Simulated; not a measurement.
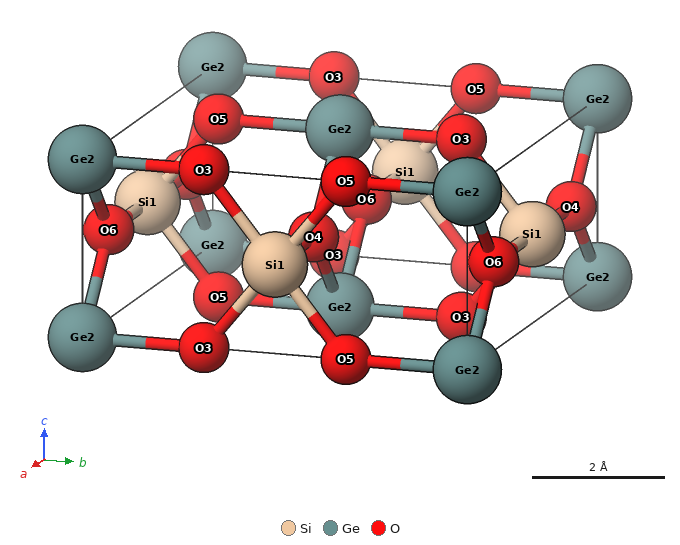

**Figure 1.** The structure (ball-and-stick view of the cell 2 times as large as that of the calculation, set on its symmetry axes, seen slightly off an axis; atoms are numbered from 1 in the order of the input).

# GeSiO4: single-point calculation

GeSiO4 (Cmmm, 6 atoms in the cell), computed with DFT PBEsol, scalar-relativistic, plane waves, PAW.

The structure was made by a generator, so it may or may not be a known phase. The run did not end well. Figures and captions count atoms from 1; the log counts them from 0 in places.

**Input**
```yaml
crystal:
  lattice:
    - [3.064273293, -3.101460976, 0.0]
    - [3.064273293, 3.101460976, 0.0]
    - [0.0, 0.0, 2.7984525287]
  atoms:
    - { symbol: Si, position: [0.5, 0.5, 0.5] }
    - { symbol: Ge, position: [0.0, 0.0, 0.0] }
    - { symbol: O, position: [0.6846658998, 0.3153341002, 0.0] }
    - { symbol: O, position: [0.2027643218, 0.2027643218, 0.5] }
    - { symbol: O, position: [0.3153341002, 0.6846658998, 0.0] }
    - { symbol: O, position: [0.7972356782, 0.7972356782, 0.5] }
basis:
  ecutwfc: 420
kpoints:
  mp_grid: { grid: [6, 6, 8] }
  band_path:
    path:
      - [[0.0, 0.0, 0.0], [-0.5, 0.5, 0.0], [-0.49404075, 0.50595925, 0.0]]
      - [[0.49404075, 0.49404075, 0.0], [0.0, 0.0, 0.0], [0.0, 0.0, 0.5], [0.49404075, 0.49404075, 0.5]]
      - [[-0.49404075, 0.50595925, 0.5], [-0.5, 0.5, 0.5], [-0.5, 0.5, 0.0]]
      - [[0.0, 0.0, 0.0], [0.0, 0.5, 0.0], [0.0, 0.5, 0.5], [0.0, 0.0, 0.5], [-0.5, 0.5, 0.5]]
    npoints: 14
hamiltonian:
  xc: pbesol
scf:
  occupations: { method: gaussian, width: 0.02 }
  n_extra_bands: 15
output:
  forces: true
  stress: true
  eigenvalues: true
  populations: true
  dos: { projected: true, de: 0.02, nscf_kmesh: { grid: [9, 9, 12] } }
  bader: true
  write_density: true
  write_potential: true
  elf: true
  volumetric_format: npy
```

Run on 1 thread of Intel Xeon @ 2.70GHz, 189 GiB of memory available, shared host.

Launched with:
```bash
dft run input.yaml --threads 1 --pin off --max-ram 2560MiB --backend cpu --events-out ev --progress --plain --runs-dir out
```

**What the program printed**
```
scf.n_extra_bands = 15 over 21 filled bands (N_el = 42.0): the run solves 36 bands
Engine: dft, x86_64-unknown-linux-gnu
Pseudopotentials: kind: paw
Pseudopotential: Si, paw, valence charge 4, recommended cutoff 420 eV (normal), Si.paw
Pseudopotential: Ge, paw, valence charge 14, recommended cutoff 420 eV (normal), Ge.paw
Pseudopotential: O, paw, valence charge 6, recommended cutoff 420 eV (normal), O.paw
Functional definition: PBEsol
  exchange = pbesol_x
  correlation = pbesol_c
Crystal: 6 atoms, lattice volume = 53.191 Å³
Basis set: ecut = 420 eV, 1053 PW (Γ), exchange–correlation on 60×60×40 points (8 copies of the dense FFT grid, shifted against one another)
Bands: 36, of which v1, the nominal top of the filled ones, is band 21 counted from 1 (20 counted from 0)
Symmetry: 8 space group operations
Space group: Cmmm (ITA 65), of the structure as read, at distance tolerance 3.8e-5 Å
k-points: 65 of 288
Non-local potential: Si, projectors of the file, l = 0: 2, l = 1: 2, l = 2: 2
Non-local potential: Ge, projectors of the file, l = 0: 2, l = 1: 2, l = 2: 3, l = 3: 1
Non-local potential: O, projectors of the file, l = 0: 2, l = 1: 2, l = 2: 1
PAW form: soft (Blöchl's): semilocal exchange-correlation on the pseudo side does not see the compensation charge
PAW frozen core: Si, regenerated for the run's functional, and the local potential with it (the file was generated under x = pbe(κ = 0.804, μ = 0.2195149727645171), c = pbe(β = 0.06672455060314922))
PAW frozen core: Ge, regenerated for the run's functional, and the local potential with it (the file was generated under x = pbe(κ = 0.804, μ = 0.2195149727645171), c = pbe(β = 0.06672455060314922))
PAW frozen core: O, regenerated for the run's functional, and the local potential with it (the file was generated under x = pbe(κ = 0.804, μ = 0.2195149727645171), c = pbe(β = 0.06672455060314922))
PAW one-centre angular grid: Si, 110 points (default); XC on 64 Gauss nodes
PAW one-centre angular grid: Ge, 590 points (default); XC on 64 Gauss nodes
PAW one-centre angular grid: O, 110 points (default); XC on 64 Gauss nodes
Initial density: superposition of atomic densities (neutral atoms: chi_scale 0, normalization atom), corrected by the library's trained network
Initial wavefunctions: pseudopotential atomic-orbital guess
Functional: x = pbesol(κ = 0.804, μ = 0.12345679012345678), c = pbesol(β = 0.046)
SCF iter   1: F=—  HF=-7121.572095 eV  |F-HF|=—  |Δ(HF+E_count)|=         —  Δρ=1.59e-2  dr2=9.95e-2  ethr=1.77e-3  ⟨swp⟩=5.9  Hψ=11240  notcnv=0  defer=72
preconditioner: auto → none  [insulator: Δε(μ)=2.529 eV  Ē_g=24.366 eV  σ=0.020 eV  W_gap=1.00  n_scr=10 (ndim 8)  ℏωp=33.0 eV  f_vac=0.000  D(μ)=0.00/eV (n_scr^D=0)  ε∞_Penn≈2.8]
SCF iter   2: F=—  HF=-7121.544477 eV  |F-HF|=—  |Δ(HF+E_count)|=   2.76e-2  Δρ=4.86e-3  dr2=1.05e-2  ethr=2.37e-4  ⟨swp⟩=2.2  Hψ=3267  notcnv=0  defer=660
SCF iter   3: F=—  HF=-7121.541683 eV  |F-HF|=—  |Δ(HF+E_count)|=   2.79e-3  Δρ=6.82e-4  dr2=1.17e-4  ethr=2.50e-5  ⟨swp⟩=2.0  Hψ=2789  notcnv=0  defer=661
SCF iter   4: F=—  HF=-7121.541696 eV  |F-HF|=—  |Δ(HF+E_count)|=   1.33e-5  Δρ=1.14e-4  dr2=1.02e-5  ethr=2.78e-7  ⟨swp⟩=2.0  Hψ=2591  notcnv=0  defer=661
SCF iter   5: F=—  HF=-7121.541693 eV  |F-HF|=—  |Δ(HF+E_count)|=   3.10e-6  Δρ=1.83e-5  dr2=1.01e-7  ethr=2.42e-8  ⟨swp⟩=2.0  Hψ=2978  notcnv=0  defer=661
SCF iter   6: F=-7121.541693 eV  HF=-7121.541693 eV  |F-HF|=6.24e-9  |Δ(HF+E_count)|=   3.75e-8  Δρ=5.97e-6  dr2=1.00e-8  ethr=2.38e-10  ⟨swp⟩=13.2  Hψ=17303  notcnv=0
SCF 1 converged in 6 iterations: F = -7121.541693 eV  dr2 = 1.00e-8
  greatest PAW one-centre occupation: 1.000 electrons in one spin orbital (limit 2), on the Ge atom at site 1 (counted from 0), in its partial waves of l = 2
```

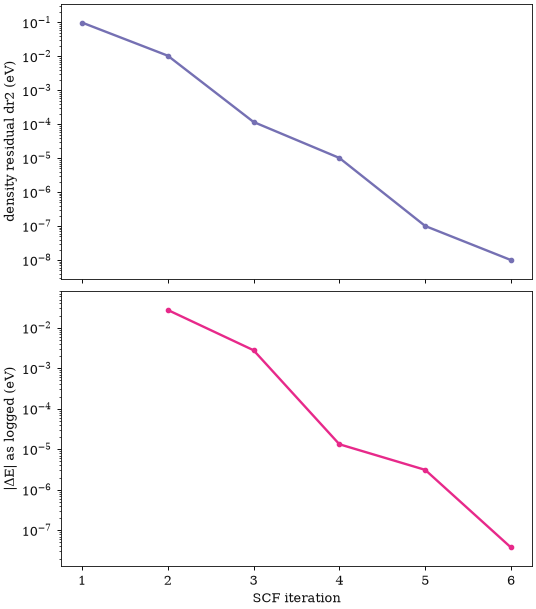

**Figure 2.** Convergence of the self-consistent field: density residual dr2 and size of the energy change against the SCF iteration. The run ended after 6 iterations.

```
NSCF: frozen V_eff on 158 k-points
NSCF: frozen V_eff on 175 k-points
```

**Outcome**

- outcome: stopped at the time limit
- space group (tolerance 0.01 Å): Cmmm (65)
- wall time: 46 s
- peak memory: 0.47 GiB

**What went wrong**

The run was cut off by its time limit, so the output is incomplete.
